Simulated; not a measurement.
# Relaxation around Si on the Zn site in ZnO

Si on the Zn site in ZnO, a crystal with space group P6₃mc: charge state +2, in a supercell of 72 atoms whose total spin moment was set to 2 μB. The atoms were relaxed with PBE.

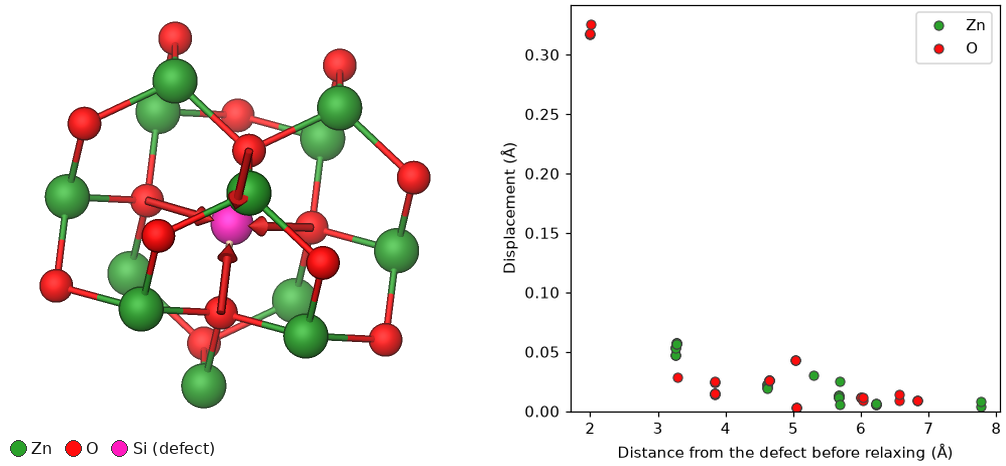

Left: the surroundings of the defect before relaxing, with arrows 5 times as long as the displacements. Right: how far each other atom moves.

The nearest neighbours of the Si atom are four O. Their distance from it shrinks from 2.00 to 1.68 Å on average. The largest displacement of another atom is 0.33 Å; beyond 4.9 Å, half the shortest distance between a defect and its periodic image, no atom moves by more than 0.05 Å.

The run (relaxation of atoms, PBE, spin-polarised, Zn35SiO36, 72 atoms, charge +2, k-mesh 1×1×1, cutoff 420 eV) took 5.3 min on 4 threads of Arm Neoverse N1, shared host.
